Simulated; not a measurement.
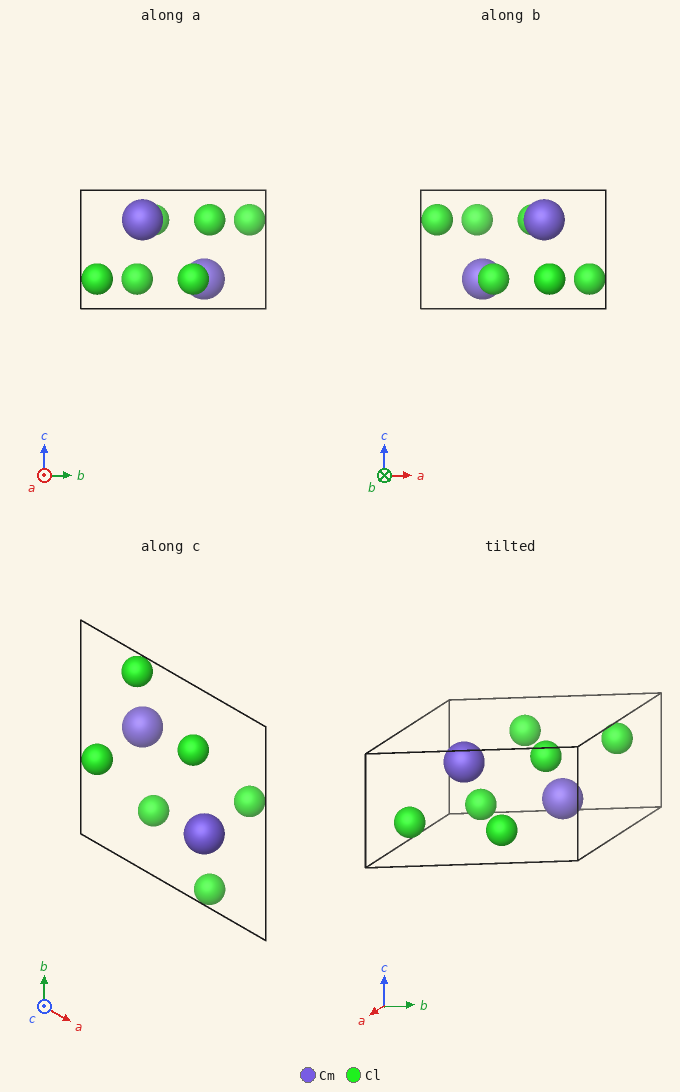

An orthographic spheres-only view of the structure, along the a axis, along the b axis, along the c axis and slightly off an axis. Lines trace the edges of the conventional unit cell.

Lattice parameters: a = 7.5658 Å, b = 7.5658 Å, c = 4.1935 Å, α = 90.000°, β = 90.000°, γ = 120.000°.

### Put the structure into a CIF in P1 with every atom of the cell, with free fractional coordinates to two decimals.

```cif
data_structure
_symmetry_space_group_name_H-M 'P 1'
_symmetry_Int_Tables_number 1
_cell_length_a 7.5658
_cell_length_b 7.5658
_cell_length_c 4.1935
_cell_angle_alpha 90.000
_cell_angle_beta 90.000
_cell_angle_gamma 120.000
_cell_volume 207.88
loop_
_atom_site_label
_atom_site_type_symbol
_atom_site_fract_x
_atom_site_fract_y
_atom_site_fract_z
_atom_site_occupancy
Cm1 Cm 0.3333 0.6667 0.25 1
Cm2 Cm 0.6667 0.3333 0.75 1
Cl1 Cl 0.39 0.30 0.25 1
Cl2 Cl 0.70 0.09 0.25 1
Cl3 Cl 0.91 0.61 0.25 1
Cl4 Cl 0.61 0.70 0.75 1
Cl5 Cl 0.30 0.91 0.75 1
Cl6 Cl 0.09 0.39 0.75 1
```

Its origin is a structure type known for this compound. The geometry comes from a coarse first relaxation with DFT PBE+U, scalar-relativistic, plane waves, PAW.

Cost: the PBE+U fixed-volume relaxation behind this (8 atoms in its input) took 17 s of wall time on 4 threads of Intel Xeon Platinum 8488C (Sapphire Rapids), with a peak memory of 0.88 GiB. The command was `dft run input.yaml --threads 4 --pin off --max-ram 8192MiB --backend cpu --events-out ev --progress --plain --runs-dir out`. The host was shared, and the program was a development build.
